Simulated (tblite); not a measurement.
# C4H4BF3O: geometry relaxation (part 1 of 4)

System: C4H4BF3O.
Method: GFN2-xTB geometry optimisation, gas phase (tblite 0.8.0).

It belongs to a series of runs on one base structure; here: H on B replaced by propynyl.

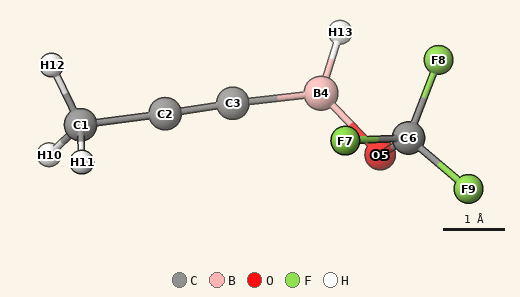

*The starting structure (ball-and-stick view, seen at a tilt; atoms are numbered from 1 in the order of the input).*

Bond lengths as drawn: B–C 1.54 Å, B–H 1.18 Å, B–O 1.45 Å, C–C 1.19 to 1.48 Å, C–F 1.37 to 1.40 Å, C–H 1.10 to 1.13 Å and C–O 1.41 Å.

## Input
```
{"job": {"kind": "relax", "xc": "GFN2-xTB", "basis": "xTB"}, "charge": 0, "multiplicity": 1}
C      2.826700     0.508300     0.529600
C      1.532200    -0.085600     0.144700
C      0.497900    -0.600600    -0.154200
B     -0.843800    -1.225300    -0.585000
O     -1.656300    -0.610000    -1.612200
C     -2.438900     0.355600    -0.950000
F     -1.619200     1.286100    -0.328000
F     -3.140400    -0.391000     0.000000
F     -3.320600     0.984200    -1.783700
H      3.605400     0.054300    -0.118900
H      2.730100     1.593600     0.367800
H      3.048300     0.318900     1.620700
H     -1.225800    -2.188200    -0.009900
```

The first line tells a small driver script what to run in tblite; the rest is the geometry in Å.

Launched with:
```bash
OMP_NUM_THREADS=1 python <driver script> task.json out
```

## The program's output
```
step      E/eV     max force
  0    -818.13460    3.355
  1    -818.41665    5.833
  2    -818.63004    3.687
  3    -818.74301    1.081
  4    -818.77940    0.570
  5    -818.81341    0.482
  6    -818.82741    0.466
  7    -818.85532    0.546
  8    -818.87484    0.465
  9    -818.88972    0.316
 10    -818.89941    0.294
 11    -818.91206    0.346
 12    -818.93055    0.443
 13    -818.95135    0.551
 14    -818.96597    0.357
 15    -818.97289    0.205
 16    -818.97729    0.214
 17    -818.98328    0.241
 18    -818.98910    0.208
 19    -818.99412    0.234
 20    -819.00006    0.258
 21    -819.01144    0.349
 22    -819.02888    0.760
 23    -819.04939    0.890
 24    -819.08017    0.494
 25    -819.08974    0.457
 26    -819.11508    0.427
 27    -819.13575    0.405
 28    -819.18189    0.512
 29    -819.20806    0.508
 30    -819.22920    0.551
 31    -819.24343    0.438
 32    -819.26181    0.291
 33    -819.27922    0.208
 34    -819.29054    0.394
 35    -819.29565    0.149
 36    -819.29963    0.140
 37    -819.30484    0.202
 38    -819.30857    0.177
 39    -819.31190    0.219
 40    -819.31546    0.219
 41    -819.31917    0.225
 42    -819.32162    0.139
 43    -819.32287    0.083
 44    -819.32372    0.087
 45    -819.32469    0.099
 46    -819.32570    0.097
 47    -819.32651    0.082
 48    -819.32716    0.066
 49    -819.32788    0.083
 50    -819.32881    0.101
 51    -819.32988    0.101
 52    -819.33091    0.083
 53    -819.33187    0.104
 54    -819.33299    0.117
 55    -819.33442    0.116
 56    -819.33606    0.117
 57    -819.33769    0.113
 58    -819.33934    0.109
 59    -819.34111    0.113
 60    -819.34275    0.120
 61    -819.34396    0.103
 62    -819.34481    0.070
 63    -819.34548    0.077
 64    -819.34609    0.067
 65    -819.34662    0.053
 66    -819.34699    0.046
 67    -819.34727    0.050
 68    -819.34759    0.061
 69    -819.34805    0.069
 70    -819.34861    0.064
 71    -819.34907    0.047
 72    -819.34932    0.036
 73    -819.34947    0.036
 74    -819.34967    0.046
 75    -819.35002    0.058
 76    -819.35052    0.067
 77    -819.35090    0.060
 78    -819.35122    0.054
 79    -819.35146    0.039
 80    -819.35161    0.027
 81    -819.35167    0.018
 82    -819.35168    0.011
 83    -819.35169    0.008
```

## Trajectory as extended XYZ (Å, eV, eV/Å), 61 of the 84 frames kept, from step=0 to step=83
```
13
Properties=species:S:1:pos:R:3:forces:R:3 step=0 energy=-818.13460
C     2.8267    0.5083    0.5296   -0.7480  -0.3970   0.2590
C     1.5322   -0.0856    0.1447    2.5260   1.0070   0.8750
C     0.4979   -0.6006   -0.1542   -2.5460  -1.1610  -1.0000
B    -0.8438   -1.2253   -0.5850    1.0990   0.1430   0.2520
O    -1.6563   -0.6100   -1.6122   -1.3790   2.4600   1.8170
C    -2.4389    0.3556   -0.9500    1.4240  -2.4090  -1.3010
F    -1.6192    1.2861   -0.3280   -1.8330  -0.9820  -0.6850
F    -3.1404   -0.3910    0.0000    0.2560   2.0120  -0.7160
F    -3.3206    0.9842   -1.7837    1.4760  -0.9110   1.5640
H     3.6054    0.0543   -0.1189   -0.4020   0.4400   0.5170
H     2.7301    1.5936    0.3678    0.3330  -0.4160   0.0110
H     3.0483    0.3189    1.6207   -0.2140   0.0800  -1.2070
H    -1.2258   -2.1882   -0.0099    0.0090   0.1350  -0.3870
13
Properties=species:S:1:pos:R:3:forces:R:3 step=1 energy=-818.41665
C     2.8160    0.5027    0.5333    0.2960   0.2580   0.2040
C     1.5683   -0.0712    0.1572   -5.0100  -2.6490  -1.3790
C     0.4615   -0.6172   -0.1684    4.7240   2.3340   1.1530
B    -0.8281   -1.2232   -0.5814   -0.0050  -0.2220  -0.0140
O    -1.6760   -0.5748   -1.5862   -0.0150   0.7160   0.5530
C    -2.4186    0.3211   -0.9685    0.4600  -0.9680  -0.3330
F    -1.6454    1.2721   -0.3378   -1.1720  -0.4220  -0.2630
F    -3.1367   -0.3622   -0.0102   -0.1480   1.3630  -0.0950
F    -3.2995    0.9712   -1.7613    0.8930  -0.6010   0.7970
H     3.5996    0.0606   -0.1115   -0.2590   0.3310   0.3980
H     2.7348    1.5877    0.3680    0.3150  -0.2680   0.0130
H     3.0453    0.3201    1.6035   -0.0830  -0.0110  -0.6270
H    -1.2257   -2.1863   -0.0154    0.0050   0.1380  -0.4070
13
Properties=species:S:1:pos:R:3:forces:R:3 step=3 energy=-818.74301
C     2.8070    0.5017    0.5330   -0.4080  -0.0900  -0.1830
C     1.5370   -0.0925    0.1515    0.9560   0.3420   0.3700
C     0.4915   -0.6017   -0.1675   -0.8150  -0.4290  -0.4650
B    -0.8169   -1.2228   -0.5799    0.2590   0.0820  -0.0300
O    -1.6634   -0.5678   -1.5761    0.3330   0.0190   0.3240
C    -2.4146    0.3045   -0.9700    0.4220  -0.4870   0.0340
F    -1.6799    1.2606   -0.3446   -0.4240   0.1070   0.1530
F    -3.1421   -0.3219   -0.0118   -0.3600   0.5990   0.3020
F    -3.2741    0.9538   -1.7393    0.1080  -0.1790  -0.1490
H     3.5912    0.0703   -0.0997   -0.1260   0.1410   0.1610
H     2.7432    1.5792    0.3682    0.1260  -0.0750  -0.0320
H     3.0418    0.3194    1.5849   -0.0990  -0.0930  -0.1780
H    -1.2253   -2.1823   -0.0277    0.0270   0.0640  -0.3080
13
Properties=species:S:1:pos:R:3:forces:R:3 step=4 energy=-818.77940
C     2.8002    0.5007    0.5299   -0.1080   0.0130  -0.0050
C     1.5418   -0.0928    0.1547   -0.1710  -0.1690  -0.0130
C     0.4886   -0.6035   -0.1729    0.2060   0.0430  -0.1200
B    -0.8124   -1.2217   -0.5803    0.1600  -0.0450  -0.0240
O    -1.6539   -0.5698   -1.5721    0.1440   0.0890   0.3090
C    -2.4099    0.2978   -0.9679    0.2630  -0.3060   0.0060
F    -1.6904    1.2612   -0.3428   -0.2570   0.1560   0.1930
F    -3.1487   -0.3080   -0.0068   -0.2860   0.4220   0.2560
F    -3.2695    0.9490   -1.7392    0.1060  -0.2170  -0.2340
H     3.5883    0.0737   -0.0958   -0.0610   0.0780   0.0720
H     2.7463    1.5770    0.3677    0.0800   0.0050  -0.0480
H     3.0400    0.3178    1.5804   -0.1010  -0.0890  -0.1290
H    -1.2249   -2.1808   -0.0340    0.0250   0.0220  -0.2630
13
Properties=species:S:1:pos:R:3:forces:R:3 step=6 energy=-818.82741
C     2.7868    0.5008    0.5261    0.1690   0.0870   0.0710
C     1.5414   -0.1010    0.1585   -0.1770  -0.0790  -0.1090
C     0.4938   -0.6053   -0.1872    0.3030   0.0080  -0.0040
B    -0.7968   -1.2240   -0.5814    0.0180  -0.1640  -0.0220
O    -1.6310   -0.5713   -1.5534   -0.1930   0.1480   0.2330
C    -2.3995    0.2824   -0.9607   -0.1600   0.2450   0.1070
F    -1.7187    1.2694   -0.3306    0.0540   0.1740   0.1690
F    -3.1712   -0.2661    0.0117   -0.0610   0.0140   0.0640
F    -3.2536    0.9272   -1.7503    0.0940  -0.2550  -0.3780
H     3.5813    0.0821   -0.0871    0.0550  -0.0560  -0.1000
H     2.7543    1.5745    0.3645   -0.0450   0.1180  -0.0480
H     3.0319    0.3107    1.5677   -0.0750  -0.0770   0.1160
H    -1.2229   -2.1789   -0.0567    0.0190  -0.1640  -0.0990
13
Properties=species:S:1:pos:R:3:forces:R:3 step=7 energy=-818.85532
C     2.7846    0.5045    0.5261    0.1410   0.0330   0.0110
C     1.5420   -0.1057    0.1588    0.1460   0.1240  -0.0670
C     0.5027   -0.6104   -0.1998    0.1310  -0.1330  -0.0040
B    -0.7852   -1.2328   -0.5832   -0.0480  -0.0750  -0.0390
O    -1.6239   -0.5663   -1.5301   -0.2280   0.0970   0.1900
C    -2.3991    0.2832   -0.9507   -0.2900   0.4230   0.1870
F    -1.7339    1.2842   -0.3136   -0.0070   0.0710  -0.0080
F    -3.1901   -0.2385    0.0284    0.0720  -0.0510  -0.1300
F    -3.2402    0.9016   -1.7773    0.1070  -0.1630  -0.2150
H     3.5792    0.0849   -0.0862    0.0680  -0.0660  -0.1040
H     2.7573    1.5785    0.3600   -0.0770   0.0740   0.0020
H     3.0229    0.3022    1.5653   -0.0350  -0.0150   0.1660
H    -1.2207   -2.1849   -0.0766    0.0200  -0.3180   0.0110
13
Properties=species:S:1:pos:R:3:forces:R:3 step=8 energy=-818.87484
C     2.7862    0.5082    0.5266    0.0890  -0.0160  -0.0210
C     1.5448   -0.1071    0.1575    0.2700   0.2000  -0.0630
C     0.5124   -0.6169   -0.2094    0.0350  -0.2090   0.0020
B    -0.7774   -1.2412   -0.5854   -0.0780  -0.0070  -0.0110
O    -1.6239   -0.5599   -1.5078   -0.1550   0.0220   0.1700
C    -2.4032    0.2910   -0.9399   -0.2520   0.3620   0.1480
F    -1.7449    1.2978   -0.3001   -0.0990   0.0410  -0.1330
F    -3.2035   -0.2190    0.0392    0.0840  -0.0350  -0.2110
F    -3.2288    0.8792   -1.8034    0.0610  -0.0110  -0.0360
H     3.5792    0.0856   -0.0878    0.0600  -0.0400  -0.0610
H     2.7580    1.5833    0.3565   -0.0690   0.0040   0.0520
H     3.0152    0.2953    1.5669    0.0000   0.0490   0.1220
H    -1.2185   -2.1959   -0.0918    0.0540  -0.3590   0.0410
13
Properties=species:S:1:pos:R:3:forces:R:3 step=10 energy=-818.89941
C     2.7945    0.5124    0.5278   -0.0090  -0.0470  -0.0320
C     1.5538   -0.1024    0.1493    0.0710   0.0490  -0.1220
C     0.5306   -0.6337   -0.2188    0.0150  -0.1760   0.0410
B    -0.7724   -1.2530   -0.5866   -0.0210  -0.0180   0.1370
O    -1.6325   -0.5503   -1.4706    0.0460  -0.0800   0.1140
C    -2.4164    0.3132   -0.9240    0.0200  -0.0370  -0.0750
F    -1.7620    1.3197   -0.2901   -0.1850   0.1410  -0.1730
F    -3.2180   -0.1987    0.0430   -0.1070   0.0530  -0.0940
F    -3.2156    0.8558   -1.8371   -0.0900   0.2460   0.1340
H     3.5830    0.0844   -0.0927    0.0530   0.0310   0.0440
H     2.7555    1.5891    0.3556    0.0050  -0.0740   0.0990
H     3.0064    0.2904    1.5739    0.0410   0.1100  -0.0330
H    -1.2113   -2.2265   -0.1087    0.1580  -0.1990  -0.0410
13
Properties=species:S:1:pos:R:3:forces:R:3 step=11 energy=-818.91206
C     2.7995    0.5130    0.5276   -0.0440  -0.0360  -0.0250
C     1.5597   -0.0984    0.1405   -0.1120  -0.1060  -0.1390
C     0.5417   -0.6474   -0.2211    0.0430  -0.0940   0.0720
B    -0.7716   -1.2593   -0.5829    0.0440  -0.0770   0.2050
O    -1.6366   -0.5480   -1.4487    0.0960  -0.0720   0.0620
C    -2.4238    0.3249   -0.9183    0.1200  -0.2090  -0.1790
F    -1.7759    1.3346   -0.2918   -0.1570   0.1980  -0.1310
F    -3.2272   -0.1884    0.0403   -0.2200   0.0840   0.0150
F    -3.2120    0.8527   -1.8487   -0.1310   0.2870   0.1410
H     3.5870    0.0844   -0.0942    0.0650   0.0580   0.0810
H     2.7540    1.5897    0.3586    0.0480  -0.0580   0.0890
H     3.0036    0.2920    1.5771    0.0470   0.0980  -0.0960
H    -1.2027   -2.2492   -0.1174    0.2010  -0.0760  -0.0940
13
Properties=species:S:1:pos:R:3:forces:R:3 step=12 energy=-818.93055
C     2.8051    0.5132    0.5263   -0.0730  -0.0120  -0.0210
C     1.5682   -0.0942    0.1248   -0.3020  -0.2960  -0.1200
C     0.5591   -0.6713   -0.2243    0.0720   0.0300   0.1140
B    -0.7682   -1.2711   -0.5730    0.1060  -0.1480   0.2300
O    -1.6397   -0.5460   -1.4127    0.1000  -0.0240   0.0170
C    -2.4339    0.3397   -0.9117    0.1710  -0.3250  -0.2480
F    -1.8027    1.3617   -0.2967   -0.0820   0.2150  -0.0770
F    -3.2471   -0.1679    0.0370   -0.3070   0.1050   0.1060
F    -3.2072    0.8514   -1.8644   -0.1380   0.2580   0.1240
H     3.5942    0.0861   -0.0944    0.0890   0.0810   0.1110
H     2.7530    1.5894    0.3649    0.0880  -0.0070   0.0530
H     2.9998    0.2959    1.5796    0.0430   0.0540  -0.1480
H    -1.1850   -2.2865   -0.1341    0.2340   0.0700  -0.1400
13
Properties=species:S:1:pos:R:3:forces:R:3 step=14 energy=-818.96597
C     2.8087    0.5125    0.5193   -0.0430   0.0280  -0.0430
C     1.5821   -0.0986    0.0907   -0.1630  -0.3080   0.0790
C     0.5941   -0.7242   -0.2309   -0.0730   0.0980   0.1220
B    -0.7517   -1.3040   -0.5435    0.0490  -0.1090   0.0250
O    -1.6369   -0.5430   -1.3287   -0.0480   0.0650   0.0700
C    -2.4517    0.3599   -0.9024    0.0260  -0.1150  -0.0590
F    -1.8718    1.4288   -0.3099    0.1110   0.0170  -0.0390
F    -3.3079   -0.1066    0.0357   -0.1730   0.0500   0.0130
F    -3.1953    0.8508   -1.8941   -0.0540   0.0110   0.0180
H     3.6129    0.0962   -0.0871    0.1120   0.0780   0.0910
H     2.7569    1.5890    0.3791    0.0590   0.0850  -0.0540
H     2.9911    0.3036    1.5753    0.0050  -0.0670  -0.1090
H    -1.1349   -2.3639   -0.1823    0.1920   0.1670  -0.1140
13
Properties=species:S:1:pos:R:3:forces:R:3 step=15 energy=-818.97289
C     2.8065    0.5127    0.5164   -0.0070   0.0240  -0.0450
C     1.5829   -0.1061    0.0878    0.0690  -0.1280   0.1440
C     0.5967   -0.7318   -0.2307   -0.1580   0.0180   0.0930
B    -0.7465   -1.3119   -0.5379   -0.0240   0.0150  -0.0720
O    -1.6348   -0.5420   -1.3124   -0.0780   0.0180   0.0780
C    -2.4540    0.3600   -0.9013   -0.0700   0.0570   0.0510
F    -1.8837    1.4405   -0.3129    0.1360  -0.0540  -0.0410
F    -3.3236   -0.0915    0.0366   -0.0730   0.0130  -0.0530
F    -3.1930    0.8496   -1.8982   -0.0290  -0.0510  -0.0200
H     3.6179    0.1005   -0.0827    0.0960   0.0600   0.0570
H     2.7597    1.5904    0.3802    0.0100   0.0610  -0.0720
H     2.9893    0.3031    1.5708   -0.0050  -0.0740  -0.0540
H    -1.1218   -2.3729   -0.1946    0.1330   0.0410  -0.0650
13
Properties=species:S:1:pos:R:3:forces:R:3 step=17 energy=-818.98328
C     2.8051    0.5148    0.5102    0.0560  -0.0180  -0.0050
C     1.5871   -0.1243    0.0909    0.2040   0.0750   0.1050
C     0.5954   -0.7411   -0.2237   -0.0620   0.0420   0.0880
B    -0.7417   -1.3211   -0.5352   -0.0890   0.1530  -0.1060
O    -1.6386   -0.5397   -1.2820   -0.1300  -0.0760   0.0280
C    -2.4626    0.3659   -0.8958   -0.0930   0.1440   0.0830
F    -1.8925    1.4553   -0.3186    0.0620  -0.1020  -0.0310
F    -3.3512   -0.0688    0.0351    0.0320   0.0310  -0.0760
F    -3.1913    0.8435   -1.9082    0.0190  -0.0640  -0.0070
H     3.6315    0.1103   -0.0740    0.0410   0.0370  -0.0040
H     2.7631    1.5956    0.3769   -0.0750  -0.0510  -0.0680
H     2.9860    0.2976    1.5623    0.0050  -0.0230   0.0250
H    -1.0948   -2.3876   -0.2171    0.0290  -0.1480  -0.0320
13
Properties=species:S:1:pos:R:3:forces:R:3 step=18 energy=-818.98910
C     2.8070    0.5160    0.5065    0.0830  -0.0470   0.0310
C     1.5928   -0.1356    0.0941    0.1630   0.1220   0.0410
C     0.5951   -0.7461   -0.2155   -0.0040   0.0990   0.0800
B    -0.7412   -1.3245   -0.5351   -0.0640   0.1320  -0.0480
O    -1.6463   -0.5393   -1.2600   -0.1450  -0.1320  -0.0140
C    -2.4707    0.3738   -0.8910   -0.0360   0.0770   0.0370
F    -1.8959    1.4642   -0.3235    0.0000  -0.0830  -0.0070
F    -3.3691   -0.0542    0.0317    0.0410   0.0730  -0.0300
F    -3.1908    0.8391   -1.9157    0.0370  -0.0330   0.0030
H     3.6425    0.1173   -0.0687    0.0120   0.0240  -0.0360
H     2.7631    1.5983    0.3733   -0.1080  -0.1130  -0.0560
H     2.9842    0.2939    1.5579    0.0250   0.0200   0.0620
H    -1.0750   -2.4024   -0.2328   -0.0050  -0.1370  -0.0640
13
Properties=species:S:1:pos:R:3:forces:R:3 step=19 energy=-818.99412
C     2.8107    0.5162    0.5041    0.0860  -0.0630   0.0600
C     1.5995   -0.1442    0.0973    0.0650   0.1110  -0.0230
C     0.5949   -0.7477   -0.2058    0.0150   0.1490   0.0630
B    -0.7422   -1.3255   -0.5356    0.0010   0.0600   0.0330
O    -1.6569   -0.5412   -1.2415   -0.1380  -0.1830  -0.0450
C    -2.4782    0.3816   -0.8870    0.0270  -0.0260  -0.0210
F    -1.8977    1.4703   -0.3284   -0.0380  -0.0400   0.0210
F    -3.3840   -0.0412    0.0279    0.0150   0.1110   0.0390
F    -3.1905    0.8357   -1.9219    0.0410   0.0120  -0.0050
H     3.6529    0.1239   -0.0649    0.0020   0.0060  -0.0600
H     2.7609    1.5986    0.3691   -0.1150  -0.1380  -0.0390
H     2.9834    0.2911    1.5552    0.0510   0.0560   0.0880
H    -1.0572   -2.4171   -0.2476   -0.0110  -0.0550  -0.1120
13
Properties=species:S:1:pos:R:3:forces:R:3 step=21 energy=-819.01144
C     2.8280    0.5115    0.5018    0.0310  -0.0600   0.0840
C     1.6221   -0.1634    0.1086   -0.3020  -0.0400  -0.1630
C     0.5897   -0.7353   -0.1700    0.0300   0.2430  -0.0010
B    -0.7443   -1.3231   -0.5351    0.1680  -0.1710   0.2030
O    -1.7011   -0.5642   -1.1943   -0.1070  -0.2580  -0.0180
C    -2.4974    0.3993   -0.8779    0.1290  -0.2880  -0.1500
F    -1.9003    1.4808   -0.3411   -0.0430   0.0540   0.0470
F    -3.4255    0.0047    0.0206   -0.0580   0.1680   0.1940
F    -3.1870    0.8272   -1.9386    0.0570   0.1240  -0.0420
H     3.6849    0.1440   -0.0583   -0.0040  -0.0670  -0.0860
H     2.7449    1.5890    0.3517   -0.0600  -0.0860   0.0390
H     2.9871    0.2869    1.5544    0.1320   0.1340   0.1190
H    -1.0053   -2.4569   -0.3009    0.0290   0.2480  -0.2270
13
Properties=species:S:1:pos:R:3:forces:R:3 step=22 energy=-819.02888
C     2.8464    0.5036    0.5020   -0.0410  -0.0160   0.0690
C     1.6430   -0.1812    0.1221   -0.6800  -0.2150  -0.2640
C     0.5779   -0.7093   -0.1308    0.1300   0.2820  -0.0640
B    -0.7444   -1.3181   -0.5332    0.2170  -0.3130   0.2530
O    -1.7520   -0.5998   -1.1540   -0.0580  -0.2530   0.1120
C    -2.5135    0.4093   -0.8720    0.1470  -0.4640  -0.1860
F    -1.8984    1.4837   -0.3530    0.0100   0.0610   0.0220
F    -3.4644    0.0549    0.0176   -0.0660   0.1850   0.2490
F    -3.1816    0.8209   -1.9525    0.0850   0.1830  -0.0800
H     3.7166    0.1636   -0.0539   -0.0430  -0.1420  -0.0780
H     2.7244    1.5738    0.3318    0.0250  -0.0160   0.1300
H     2.9960    0.2857    1.5573    0.1950   0.1960   0.1100
H    -0.9545   -2.4866   -0.3604    0.0790   0.5110  -0.2750
13
Properties=species:S:1:pos:R:3:forces:R:3 step=24 energy=-819.08017
C     2.8660    0.4869    0.5079   -0.1740   0.0020  -0.0090
C     1.6546   -0.1984    0.1392   -0.3000  -0.0870  -0.0820
C     0.5514   -0.6469   -0.0861   -0.1920  -0.0690  -0.2290
B    -0.7351   -1.3097   -0.5262   -0.0590  -0.1870   0.0400
O    -1.8239   -0.6766   -1.1085   -0.0550   0.1400   0.4260
C    -2.5254    0.3955   -0.8686   -0.0710  -0.2230  -0.0430
F    -1.8908    1.4689   -0.3632    0.2260  -0.1540  -0.1480
F    -3.5069    0.1385    0.0313    0.0810  -0.0110  -0.0200
F    -3.1613    0.8144   -1.9717    0.1750   0.0210   0.0410
H     3.7476    0.1812   -0.0554   -0.1800  -0.2300   0.0070
H     2.6920    1.5415    0.3071    0.1620   0.1870   0.2280
H     3.0222    0.2960    1.5709    0.1710   0.1960  -0.0560
H    -0.8947   -2.4908   -0.4556    0.2170   0.4160  -0.1550
13
Properties=species:S:1:pos:R:3:forces:R:3 step=25 energy=-819.08974
C     2.8585    0.4827    0.5121   -0.1780  -0.0060  -0.0590
C     1.6381   -0.1935    0.1439    0.1920   0.1280   0.0900
C     0.5334   -0.6230   -0.0914   -0.3520  -0.1890  -0.2220
B    -0.7368   -1.3027   -0.5279   -0.1110   0.3180  -0.0570
O    -1.8238   -0.6899   -1.1331   -0.0140  -0.0120   0.3110
C    -2.5163    0.3720   -0.8774   -0.0670   0.2660   0.1740
F    -1.8688    1.4396   -0.3635    0.3070  -0.1120  -0.1290
F    -3.4829    0.1263    0.0372   -0.0610  -0.1380   0.0500
F    -3.1576    0.8226   -1.9555    0.0240   0.0130  -0.2160
H     3.7332    0.1703   -0.0600   -0.2040  -0.2250   0.0170
H     2.6920    1.5374    0.3108    0.1490   0.2250   0.1950
H     3.0354    0.3058    1.5746    0.0870   0.1200  -0.0880
H    -0.9088   -2.4471   -0.4487    0.2280  -0.3870  -0.0680
```

Run time: the GFN2-xTB geometry optimisation behind this (13 atoms in its input) took 0.74 s of wall time on one thread of Arm Neoverse N1, with a peak memory of 0.18 GiB. The host was shared, so the time is rough.
